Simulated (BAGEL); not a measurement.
# C2H4FNO (SMILES N/C=C(\O)F) at 4 levels

Aim: a comparison of 4 runs (B3LYP/6-31G*, B3LYP/def2-SVP, PBE0/def2-SVP, RI-MP2/def2-SVP) of C2H4FNO. 

Program for the calculation: BAGEL 1.2.2.

2 further runs of the same task are left out: 2 that didn't finish.

## 1. The system as given

C2H4FNO has 9 atoms, charge 0, and is taken as a singlet. SMILES: `N/C=C(\O)F`. The shape is that of a PBE0-D4/def2-TZVP optimisation. This is one conformer, not always the lowest.

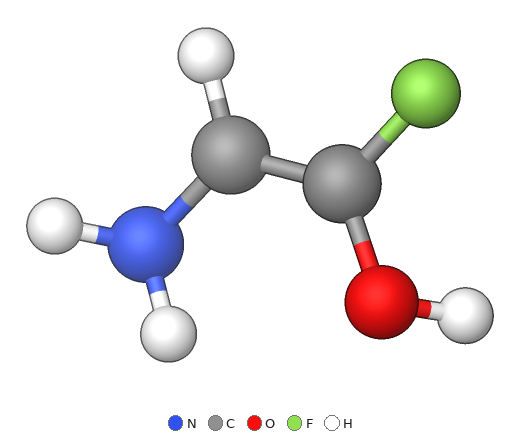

The structure, seen from a chosen angle (nitrogen blue, carbon grey, oxygen red, fluorine green, hydrogen white).

## 2. A single-point energy at B3LYP/6-31G(d) (density fitting with qzvpp-jkfit, spherical functions) (run 1)

calc.json

```json
{ "bagel" : [

{
  "title" : "molecule",
  "basis" : "6-31gs.json",
  "df_basis" : "qzvpp-jkfit",
  "angstrom" : "true",
  "geometry" : [
    { "atom" : "N", "xyz" : [   -0.396100,    0.066200,   -1.453200 ] },
    { "atom" : "C", "xyz" : [    0.563000,   -0.187600,   -0.466800 ] },
    { "atom" : "C", "xyz" : [    0.329700,   -0.119000,    0.835000 ] },
    { "atom" : "O", "xyz" : [   -0.795100,    0.366700,    1.391400 ] },
    { "atom" : "F", "xyz" : [    1.243900,   -0.510700,    1.737600 ] },
    { "atom" : "H", "xyz" : [   -1.222100,    0.510100,   -1.077100 ] },
    { "atom" : "H", "xyz" : [   -0.032200,    0.614300,   -2.219200 ] },
    { "atom" : "H", "xyz" : [    1.536700,   -0.521700,   -0.798800 ] },
    { "atom" : "H", "xyz" : [   -1.139400,   -0.264700,    2.033900 ] }
  ]
},
{ "title" : "ks", "xc_func" : "b3lyp" },
{ "title" : "print", "file" : "orbitals.molden", "orbitals" : "true" }

]}
```

The basis set 6-31G* is read from a file made from the Basis Set Exchange's data (not shown).

Launch:

```
$ BAGEL_NUM_THREADS=1 BAGEL calc.json > calc.out
```

The log of the run:

```text
* using 1 threads per process

  ===============================================================
  ===============================================================

  *** Geometry ***

  { "atom" : "N", "xyz" : [     -0.748521,      0.125100,     -2.746150 ] },
  { "atom" : "C", "xyz" : [      1.063916,     -0.354513,     -0.882124 ] },
  { "atom" : "C", "xyz" : [      0.623043,     -0.224877,      1.577921 ] },
[... 5 lines of this table left out ...]
  { "atom" : "H", "xyz" : [     -2.153154,     -0.500211,      3.843514 ] },

  Number of auxiliary basis functions:      453

  Since a DF basis is specified, we compute 2- and 3-index integrals:
    o Being stored without compression. Storage requirement is 0.022 GB

  Number of basis functions:       78
  Number of electrons      :       40

    * METHOD: MOLECULE                             0.17

  *** Kohn-Sham DFT ***

    * Removing 17014 points whose weight is below 1.00e-10
    * Grid points: 117140

  === Nuclear Repulsion ===
   177.5582969346

       - DIIS with orbital gradients will be used.

  === KS iteration (b3lyp / 6-31gs.json) ===
      0       -268.78737820          0.13821518           0.28
      1       -187.71842998          0.20608472           0.26
      2       -241.73212353          0.19426860           0.26
[... 17 lines of this table left out ...]
     20       -308.38237762          0.00000000           0.26
    * SCF iteration converged.

    * Permanent dipole moment:
           (    0.330304,    -0.133212,     0.121240) a.u.

    * METHOD: KS                                   6.01

    * METHOD: PRINT                                0.01

  ===============================================================
```

Run time: 6.6 s. Hardware: 1 thread of Arm Neoverse V2, shared host; peak memory 0.43 GiB.

## 3. The energy at B3LYP/def2-SVP (density fitting with qzvpp-jkfit) (run 2)

input.json

```json
{ "bagel" : [

{
  "title" : "molecule",
  "basis" : "svp",
  "df_basis" : "qzvpp-jkfit",
  "angstrom" : "true",
  "geometry" : [
    { "atom" : "N", "xyz" : [      -0.396100,       0.066200,      -1.453200 ] },
    { "atom" : "C", "xyz" : [       0.563000,      -0.187600,      -0.466800 ] },
    { "atom" : "C", "xyz" : [       0.329700,      -0.119000,       0.835000 ] },
    { "atom" : "O", "xyz" : [      -0.795100,       0.366700,       1.391400 ] },
    { "atom" : "F", "xyz" : [       1.243900,      -0.510700,       1.737600 ] },
    { "atom" : "H", "xyz" : [      -1.222100,       0.510100,      -1.077100 ] },
    { "atom" : "H", "xyz" : [      -0.032200,       0.614300,      -2.219200 ] },
    { "atom" : "H", "xyz" : [       1.536700,      -0.521700,      -0.798800 ] },
    { "atom" : "H", "xyz" : [      -1.139400,      -0.264700,       2.033900 ] }
  ]
},

{
  "title" : "ks",
  "xc_func" : "b3lyp"
},

{
  "title" : "print",
  "file" : "orbitals.molden",
  "orbitals" : "true"
}

]}
```

Launch:

```
$ BAGEL_NUM_THREADS=1 BAGEL input.json > input.out
```

The log of the run:

```text
* using 1 threads per process

  ===============================================================
  ===============================================================

  *** Geometry ***

  { "atom" : "N", "xyz" : [     -0.748521,      0.125100,     -2.746150 ] },
  { "atom" : "C", "xyz" : [      1.063916,     -0.354513,     -0.882124 ] },
  { "atom" : "C", "xyz" : [      0.623043,     -0.224877,      1.577921 ] },
[... 5 lines of this table left out ...]
  { "atom" : "H", "xyz" : [     -2.153154,     -0.500211,      3.843514 ] },

  Number of auxiliary basis functions:      453

  Since a DF basis is specified, we compute 2- and 3-index integrals:
    o Being stored without compression. Storage requirement is 0.029 GB

  Number of basis functions:       90
  Number of electrons      :       40

    * METHOD: MOLECULE                             0.18

  *** Kohn-Sham DFT ***

    * Removing 17014 points whose weight is below 1.00e-10
    * Grid points: 117140

  === Nuclear Repulsion ===
   177.5582969346

       - DIIS with orbital gradients will be used.

  === KS iteration (b3lyp / svp) ===
      0       -268.30081990          0.12741845           0.31
      1       -185.97035583          0.19611628           0.30
      2       -240.47614098          0.18710613           0.30
[... 18 lines of this table left out ...]
     21       -308.17030439          0.00000000           0.30
    * SCF iteration converged.

    * Permanent dipole moment:
           (    0.393907,    -0.127697,     0.174813) a.u.

    * METHOD: KS                                   7.14

    * METHOD: PRINT                                0.01

  ===============================================================
```

It took 7.5 s on 1 thread of Arm Neoverse V2, shared host; peak memory 0.48 GiB.

## 4. The energy at PBE0/def2-SVP (density fitting with qzvpp-jkfit) (run 3)

dft.json

```json
{ "bagel": [

{
  "title": "molecule",
  "basis": "svp",
  "df_basis": "qzvpp-jkfit",
  "angstrom": true,
  "geometry": [
    { "atom": "N", "xyz": [      -0.396100,       0.066200,      -1.453200 ] },
    { "atom": "C", "xyz": [       0.563000,      -0.187600,      -0.466800 ] },
    { "atom": "C", "xyz": [       0.329700,      -0.119000,       0.835000 ] },
    { "atom": "O", "xyz": [      -0.795100,       0.366700,       1.391400 ] },
    { "atom": "F", "xyz": [       1.243900,      -0.510700,       1.737600 ] },
    { "atom": "H", "xyz": [      -1.222100,       0.510100,      -1.077100 ] },
    { "atom": "H", "xyz": [      -0.032200,       0.614300,      -2.219200 ] },
    { "atom": "H", "xyz": [       1.536700,      -0.521700,      -0.798800 ] },
    { "atom": "H", "xyz": [      -1.139400,      -0.264700,       2.033900 ] }
  ]
},

{
  "title": "ks",
  "xc_func": "pbe0"
},

{
  "title": "print",
  "file": "orbitals.molden",
  "orbitals": true
}

]}
```

Launch:

```
$ BAGEL_NUM_THREADS=1 BAGEL dft.json > dft.out
```

The log of the run:

```text
* using 1 threads per process

  ===============================================================
  ===============================================================

  *** Geometry ***

  { "atom" : "N", "xyz" : [     -0.748521,      0.125100,     -2.746150 ] },
  { "atom" : "C", "xyz" : [      1.063916,     -0.354513,     -0.882124 ] },
  { "atom" : "C", "xyz" : [      0.623043,     -0.224877,      1.577921 ] },
[... 5 lines of this table left out ...]
  { "atom" : "H", "xyz" : [     -2.153154,     -0.500211,      3.843514 ] },

  Number of auxiliary basis functions:      453

  Since a DF basis is specified, we compute 2- and 3-index integrals:
    o Being stored without compression. Storage requirement is 0.029 GB

  Number of basis functions:       90
  Number of electrons      :       40

    * METHOD: MOLECULE                             0.17

  *** Kohn-Sham DFT ***

    * Removing 17014 points whose weight is below 1.00e-10
    * Grid points: 117140

  === Nuclear Repulsion ===
   177.5582969346

       - DIIS with orbital gradients will be used.

  === KS iteration (pbe0 / svp) ===
      0       -267.98154874          0.12709159           0.31
      1       -186.98273779          0.19337011           0.30
      2       -242.14777340          0.18349743           0.29
[... 17 lines of this table left out ...]
     20       -307.84563843          0.00000001           0.30
    * SCF iteration converged.

    * Permanent dipole moment:
           (    0.392025,    -0.131034,     0.172382) a.u.

    * METHOD: KS                                   6.84

    * METHOD: PRINT                                0.01

  ===============================================================
```

It took 7.2 s on 1 thread of Arm Neoverse V2, shared host; peak memory 0.48 GiB.

## 5. A single-point energy at RI-MP2/def2-SVP (density fitting with qzvpp-jkfit) (run 4)

calc.json

```json
{ "bagel" : [

{
  "title" : "molecule",
  "basis" : "svp",
  "df_basis" : "qzvpp-jkfit",
  "angstrom" : true,
  "geometry" : [
    { "atom" : "N", "xyz" : [      -0.396100,       0.066200,      -1.453200 ] },
    { "atom" : "C", "xyz" : [       0.563000,      -0.187600,      -0.466800 ] },
    { "atom" : "C", "xyz" : [       0.329700,      -0.119000,       0.835000 ] },
    { "atom" : "O", "xyz" : [      -0.795100,       0.366700,       1.391400 ] },
    { "atom" : "F", "xyz" : [       1.243900,      -0.510700,       1.737600 ] },
    { "atom" : "H", "xyz" : [      -1.222100,       0.510100,      -1.077100 ] },
    { "atom" : "H", "xyz" : [      -0.032200,       0.614300,      -2.219200 ] },
    { "atom" : "H", "xyz" : [       1.536700,      -0.521700,      -0.798800 ] },
    { "atom" : "H", "xyz" : [      -1.139400,      -0.264700,       2.033900 ] }
  ]
},

{
  "title" : "hf"
},

{
  "title" : "mp2",
  "ncore" : 5
}

]}
```

Launch:

```
$ BAGEL_NUM_THREADS=1 BAGEL calc.json > calc.out
```

The log of the run:

```text
* using 1 threads per process

  ===============================================================
  ===============================================================

  *** Geometry ***

  { "atom" : "N", "xyz" : [     -0.748521,      0.125100,     -2.746150 ] },
  { "atom" : "C", "xyz" : [      1.063916,     -0.354513,     -0.882124 ] },
  { "atom" : "C", "xyz" : [      0.623043,     -0.224877,      1.577921 ] },
[... 5 lines of this table left out ...]
  { "atom" : "H", "xyz" : [     -2.153154,     -0.500211,      3.843514 ] },

[... 23 lines left out ...]
    * SCF iteration converged.
[... 1 line left out ...]
    * Permanent dipole moment:
[... 2 lines left out ...]
    * METHOD: HF                                   0.78

  *** RHF ***

  === Nuclear Repulsion ===
   177.5582969346

      * DIIS with orbital gradients will be used.

  === RHF iteration (svp) ===
      0       -306.53919469          0.00000000           0.04
    * SCF iteration converged.

    * Permanent dipole moment:
           (    0.353008,    -0.122577,     0.218754) a.u.

  === DF-MP2 calculation ===

    * freezing 5 orbitals
    * 3-index integral transformation done
    * assembly done

      MP2 correlation energy:   -0.7971720679      0.04

      MP2 total energy:       -307.3363667561

    * METHOD: MP2                                  0.15

  ===============================================================
```

Wall time 1.3 s (1 thread of Arm Neoverse V2, shared host); peak memory 0.12 GiB.

## 6. Overview of the runs

| run | level | frozen core orbitals | energy (Eh) | dipole moment (D) | HOMO energy (eV) | LUMO energy (eV) | wall time |
| --- | --- | --- | --- | --- | --- | --- | --- |
| 1 | B3LYP/6-31G* (density fitting with qzvpp-jkfit, spherical functions) | – | -308.382378 | 0.96 | -5.08 | 1.55 | 6.6 s |
| 2 | B3LYP/def2-SVP (density fitting with qzvpp-jkfit) | – | -308.170304 | 1.14 | -5.24 | 1.08 | 7.5 s |
| 3 | PBE0/def2-SVP (density fitting with qzvpp-jkfit) | – | -307.845638 | 1.14 | -5.50 | 1.46 | 7.2 s |
| 4 | RI-MP2/def2-SVP (density fitting with qzvpp-jkfit) | 5 | -307.336367 | – | – | – | 1.3 s |

## 7. Outcome

| quantity | value |
| --- | --- |
| run 4: total energy | -307.33637 Eh |
| run 4: correlation energy (5 core orbitals frozen) | -797.2 mEh |

**Reading.** Over runs 1, 2, 3 the dipole moment (its size) runs from 0.96 D (B3LYP/6-31G*) to 1.14 D (B3LYP/def2-SVP). Over runs 1, 2, 3 the HOMO–LUMO gap runs from 6.32 eV (B3LYP/def2-SVP) to 6.96 eV (PBE0/def2-SVP). Totals of different functionals can't be ranked against each other. All runs together took 23 s, the longest 7.5 s.
